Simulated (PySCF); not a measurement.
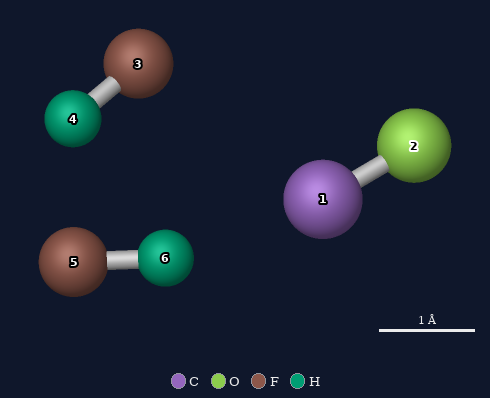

**Figure 1.** The starting structure (ball-and-stick view, seen at a tilt; atoms are numbered from 1 in the order of the input). Bond lengths as drawn: C–O 1.15 Å and F–H 0.97 Å.

Run report: CH2F2O, geometry relaxation

CH2F2O, computed with PBE0-D3(BJ)/def2-SVPD geometry optimisation, gas phase (PySCF 2.14.0).

Output
```
step   0  E = -313.67420822  max force = 0.062822
step   1  E = -313.67893870  max force = 0.011674
step   2  E = -313.67919351  max force = 0.001640
step   3  E = -313.67932306  max force = 0.003891
step   4  E = -313.67943459  max force = 0.002073
step   5  E = -313.67967454  max force = 0.002294
step   6  E = -313.67981019  max force = 0.002096
step   7  E = -313.67993716  max force = 0.000984
step   8  E = -313.68003160  max force = 0.000627
step   9  E = -313.68006094  max force = 0.004014
step  10  E = -313.68015070  max force = 0.000750
step  11  E = -313.68017496  max force = 0.000559
step  12  E = -313.68018489  max force = 0.000332
optimisation converged
```

Trajectory as extended XYZ (Å, eV, eV/Å), 13 frames, from step=0 to step=12
```
6
Properties=species:S:1:pos:R:3:forces:R:3 step=0 energy=-8535.50996
C     0.2515   -0.8781    0.2692   -1.1713   3.2304  -0.8706
O    -0.1639    0.1600   -0.0082    1.2699  -3.0567   0.8090
F    -1.8951   -2.2903    0.8764    0.6246  -1.4389   0.4439
H    -1.3757   -3.0764    1.0977   -0.7145   1.4508  -0.4454
F     0.3719   -3.4737    1.0629    0.2341   0.6749  -0.2213
H     0.5605   -2.5730    0.7655   -0.2428  -0.8606   0.2845
6
Properties=species:S:1:pos:R:3:forces:R:3 step=1 energy=-8535.63869
C     0.2806   -0.8283    0.2531    0.2087  -0.5020   0.1366
O    -0.1316    0.1761   -0.0173   -0.1812   0.6003  -0.1690
F    -2.0330   -2.4241    0.9395   -0.2855   0.2174  -0.0432
H    -1.3193   -3.0022    1.0590    0.2399  -0.3214   0.0793
F     0.3791   -3.4643    1.0589   -0.0592  -0.0370   0.0159
H     0.5734   -2.5886    0.7704    0.0773   0.0427  -0.0196
6
Properties=species:S:1:pos:R:3:forces:R:3 step=2 energy=-8535.64562
C     0.2752   -0.8141    0.2500    0.0516   0.0301  -0.0132
O    -0.1150    0.2023   -0.0274    0.0085   0.0424  -0.0150
F    -2.0327   -2.4296    0.9413   -0.0407  -0.0442   0.0178
H    -1.3383   -3.0396    1.0720   -0.0020   0.0134  -0.0043
F     0.3584   -3.4575    1.0583    0.0669  -0.0111  -0.0032
H     0.6015   -2.5930    0.7694   -0.0843  -0.0307   0.0178
6
Properties=species:S:1:pos:R:3:forces:R:3 step=3 energy=-8535.64915
C     0.2904   -0.7932    0.2428   -0.0828   0.2001  -0.0543
O    -0.1040    0.2234   -0.0356    0.1148  -0.1808   0.0448
F    -2.0489   -2.4466    0.9482    0.1300  -0.1553   0.0376
H    -1.3449   -3.0504    1.0758   -0.1410   0.1014  -0.0197
F     0.3729   -3.4689    1.0601   -0.0021   0.0914  -0.0285
H     0.5837   -2.5957    0.7723   -0.0189  -0.0568   0.0201
6
Properties=species:S:1:pos:R:3:forces:R:3 step=4 energy=-8535.65218
C     0.2950   -0.7797    0.2386   -0.0487   0.1066  -0.0286
O    -0.0800    0.2423   -0.0443    0.0761  -0.1039   0.0248
F    -2.0615   -2.4723    0.9576    0.0494  -0.0784   0.0203
H    -1.3500   -3.0647    1.0804   -0.0620   0.0313  -0.0046
F     0.3718   -3.4656    1.0587   -0.0175   0.0393  -0.0104
H     0.5739   -2.5915    0.7725    0.0026   0.0051  -0.0015
6
Properties=species:S:1:pos:R:3:forces:R:3 step=5 energy=-8535.65871
C     0.3107   -0.7383    0.2257    0.0153  -0.0543   0.0138
O     0.0150    0.3034   -0.0742    0.0059   0.0289  -0.0070
F    -2.1134   -2.5694    0.9933   -0.0847   0.0349  -0.0048
H    -1.3703   -3.1196    1.0984    0.0752  -0.0606   0.0125
F     0.3645   -3.4425    1.0514   -0.0349  -0.0668   0.0240
H     0.5427   -2.5651    0.7689    0.0232   0.1180  -0.0386
6
Properties=species:S:1:pos:R:3:forces:R:3 step=6 energy=-8535.66240
C     0.3296   -0.7085    0.2147    0.0251  -0.0765   0.0214
O     0.0976    0.3461   -0.0950   -0.0098   0.0494  -0.0120
F    -2.1616   -2.6585    1.0252   -0.0942   0.0403  -0.0059
H    -1.3857   -3.1641    1.1131    0.0909  -0.0556   0.0094
F     0.3544   -3.4141    1.0431   -0.0305  -0.0653   0.0243
H     0.5150   -2.5324    0.7625    0.0186   0.1078  -0.0373
6
Properties=species:S:1:pos:R:3:forces:R:3 step=7 energy=-8535.66586
C     0.3601   -0.6758    0.2022    0.0159  -0.0418   0.0103
O     0.1941    0.3888   -0.1158   -0.0071   0.0286  -0.0068
F    -2.2203   -2.7736    1.0651   -0.0506   0.0108  -0.0005
H    -1.4017   -3.2132    1.1292    0.0500  -0.0186   0.0030
F     0.3359   -3.3718    1.0326   -0.0190  -0.0222   0.0088
H     0.4809   -2.4861    0.7503    0.0109   0.0433  -0.0147
6
Properties=species:S:1:pos:R:3:forces:R:3 step=8 energy=-8535.66843
C     0.4023   -0.6315    0.1841    0.0087  -0.0014  -0.0001
O     0.3124    0.4402   -0.1409   -0.0021   0.0024  -0.0004
F    -2.2908   -2.9249    1.1167    0.0146  -0.0167   0.0035
H    -1.4240   -3.2677    1.1484   -0.0084   0.0087  -0.0014
F     0.3075   -3.3182    1.0191   -0.0172   0.0323  -0.0073
H     0.4419   -2.4293    0.7361    0.0044  -0.0252   0.0057
6
Properties=species:S:1:pos:R:3:forces:R:3 step=9 energy=-8535.66922
C     0.5269   -0.4819    0.1266    0.0089  -0.0103   0.0009
O     0.6533    0.5818   -0.2127   -0.0099  -0.0011   0.0010
F    -2.4541   -3.3749    1.2682    0.2064   0.0038  -0.0194
H    -1.5232   -3.4157    1.2025   -0.1260  -0.0082   0.0151
F     0.2143   -3.1663    0.9832   -0.0819   0.1948  -0.0557
H     0.3319   -2.2745    0.6958    0.0026  -0.1789   0.0582
6
Properties=species:S:1:pos:R:3:forces:R:3 step=10 energy=-8535.67167
C     0.4820   -0.5532    0.1521    0.0056   0.0363  -0.0116
O     0.5010    0.5200   -0.1805   -0.0010  -0.0287   0.0098
F    -2.3835   -3.1834    1.2031    0.0095  -0.0081   0.0016
H    -1.4659   -3.3486    1.1777   -0.0190   0.0060  -0.0003
F     0.2342   -3.2260    0.9987    0.0126   0.0331  -0.0116
H     0.3814   -2.3401    0.7126   -0.0076  -0.0386   0.0121
6
Properties=species:S:1:pos:R:3:forces:R:3 step=11 energy=-8535.67233
C     0.5087   -0.5244    0.1406    0.0035   0.0176  -0.0049
O     0.5649    0.5468   -0.1937   -0.0020  -0.0131   0.0039
F    -2.4113   -3.2705    1.2320    0.0234  -0.0047  -0.0002
H    -1.4857   -3.3759    1.1878   -0.0207   0.0022   0.0009
F     0.2120   -3.1962    0.9916    0.0001   0.0266  -0.0084
H     0.3607   -2.3112    0.7053   -0.0043  -0.0287   0.0086
6
Properties=species:S:1:pos:R:3:forces:R:3 step=12 energy=-8535.67260
C     0.5372   -0.4946    0.1291   -0.0011  -0.0014   0.0006
O     0.6286    0.5735   -0.2072    0.0001  -0.0001  -0.0006
F    -2.4350   -3.3598    1.2615    0.0171   0.0009  -0.0017
H    -1.5060   -3.4036    1.1981   -0.0086  -0.0017   0.0015
F     0.1853   -3.1650    0.9845   -0.0056   0.0135  -0.0043
H     0.3392   -2.2820    0.6975   -0.0019  -0.0113   0.0045
```

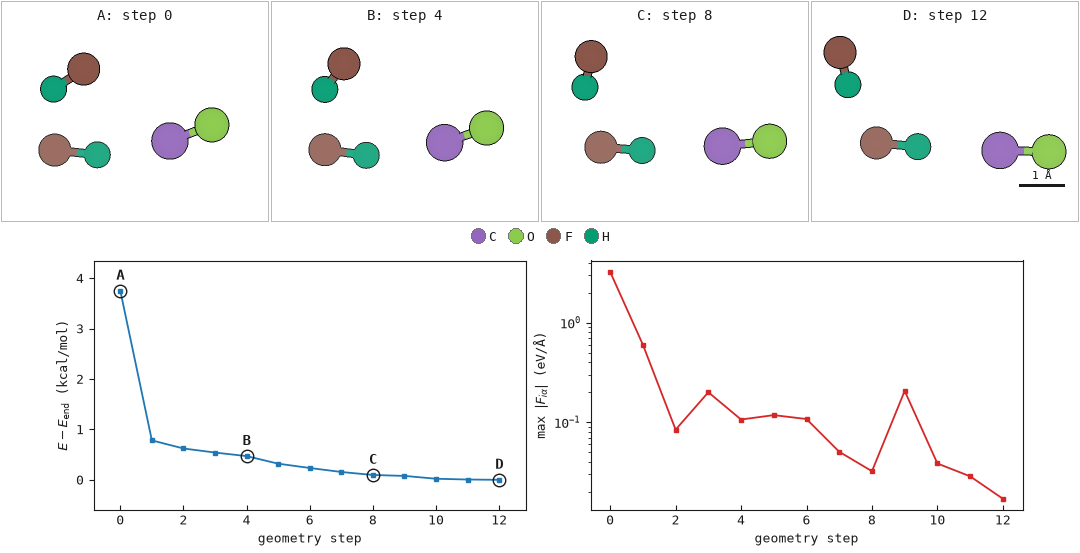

**Figure 2.** Frames of the relaxation (ball-and-stick view, seen at a tilt) above the curves, on which the letters mark them (steps are counted from 0).

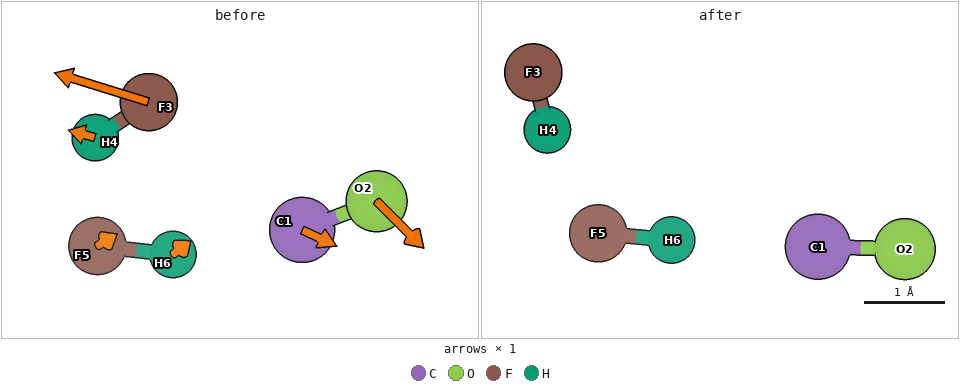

**Figure 3.** Before (left) and after (right) the relaxation, at one scale (ball-and-stick view, seen at a tilt). The orange arrows give the displacements, at true length. After 12 geometry steps the energy has fallen by 3.75 kcal/mol. Largest force component: 3.2 eV/Å at the start, 0.017 eV/Å at the end. The largest move after the best rigid fit is that of F3, 1.25 Å. Largest moves by element: F 1.25 Å, O 0.92 Å, C 0.50 Å, H 0.37 Å. Distances before and after: F3–H4 0.968 → 0.932 Å, C1–O2 1.152 → 1.123 Å, F5–H6 0.967 → 0.941 Å. (Atoms are counted from 1 in the order of the input.)

This output came from the following input.

The input
```
{"job": {"xc": "PBE0", "basis": "def2-SVPD", "d3": "d3bj", "grid": 2, "kind": "geom", "shake": 0.01}, "charge": 0, "multiplicity": 1, "parts": [{"atoms": "0-1", "charge": 0, "multiplicity": 1}, {"atoms": "2-3", "charge": 0, "multiplicity": 1}, {"atoms": "4-5", "charge": 0, "multiplicity": 1}]}
C      0.251492    -0.878146     0.269197
O     -0.163936     0.159994    -0.008232
F     -1.895112    -2.290275     0.876380
H     -1.375663    -3.076362     1.097744
F      0.371913    -3.473707     1.062910
H      0.560488    -2.572986     0.765554
```

The first line tells a small driver script what to run in PySCF; the rest is the geometry in Å.

Run as:
```bash
OMP_NUM_THREADS=1 python <driver script> task.json out
```

Results in brief

- outcome: converged
- total energy: −313.680185 hartree
- dipole moment: 4.21 D
- point group: Cs
- hardware: 1 CPU thread, shared host
- wall time: 30 s
- peak memory: 0.45 GiB

Hardware: one thread of Arm Neoverse V2. The machine was shared with other jobs.
